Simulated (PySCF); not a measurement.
```yaml
atoms:
  - { symbol: C, position_ang: [-2.6639, -0.0004, -0.0065] }
  - { symbol: C, position_ang: [-2.0195, 0.8670, 0.8608] }
  - { symbol: C, position_ang: [-0.6401, 0.9068, 0.9040] }
  - { symbol: C, position_ang: [0.1216, 0.0779, 0.0776] }
  - { symbol: C, position_ang: [1.5656, 0.1239, 0.1260] }
  - { symbol: C, position_ang: [2.5060, -0.5944, -0.5944] }
  - { symbol: N, position_ang: [3.7679, -0.2883, -0.2854] }
  - { symbol: N, position_ang: [3.9006, 0.5932, 0.6006] }
  - { symbol: S, position_ang: [2.4576, 1.1669, 1.1751] }
  - { symbol: C, position_ang: [-0.5386, -0.7926, -0.7931] }
  - { symbol: C, position_ang: [-1.9187, -0.8282, -0.8308] }
  - { symbol: H, position_ang: [-3.7424, -0.0314, -0.0399] }
  - { symbol: H, position_ang: [-2.5950, 1.5145, 1.5056] }
  - { symbol: H, position_ang: [-0.1395, 1.5838, 1.5815] }
  - { symbol: H, position_ang: [2.3171, -1.3392, -1.3432] }
  - { symbol: H, position_ang: [0.0310, -1.4414, -1.4398] }
  - { symbol: H, position_ang: [-2.4167, -1.5059, -1.5081] }
```

Geometry: GFN2-xTB.

Theory: PySCF 2.14.0, PBE0/pcSseg-1, SCF density, gas phase, non-relativistic.

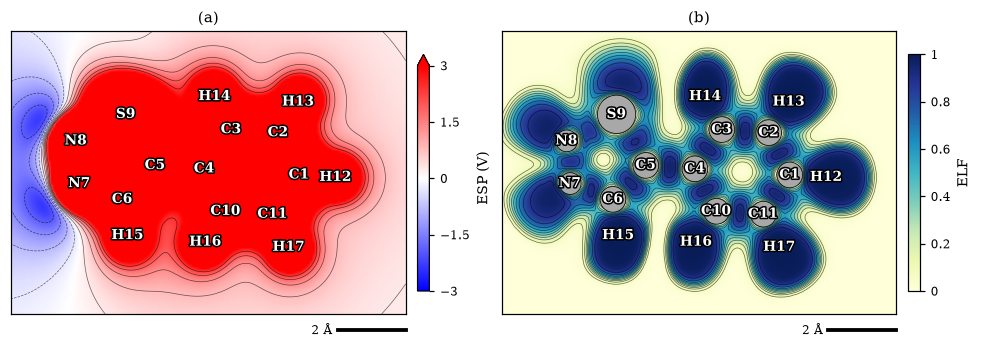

C8H6N2S. (a) electrostatic potential; (b) ELF on the molecular plane. Grey discs cover the atomic cores in the ELF map.

Interpret the plot.

Answer. Atoms in the plane: C, N, S and H. N–N (1.26 Å): the ELF peaks at about 0.90 between the atoms, as expected for a covalent bond. C–N (1.33 Å): the ELF peaks at about 0.90 between the atoms (localised, covalent bonding). C–C (1.38 Å): the ELF peaks at about 0.95 between the atoms (localised, covalent bonding). S–N (1.66 Å): the ELF peaks at about 0.85 between the atoms; a covalent bond. C–S (1.73 Å): the ELF peaks at about 0.90 between the atoms, as expected for localised, covalent bonding. The ELF also peaks beside N7, N8 and S9, away from the bonds: lone-pair regions. Outside the dense part of the molecule the potential is most negative (−2.4 V) near N7.

Time and hardware: the PBE0/pcSseg-1 NMR shielding run behind this (17 atoms in its input) needed 52 s of wall time on one thread of Arm Neoverse V1, with a peak memory of 1 GiB. The host was shared, so the time is rough.
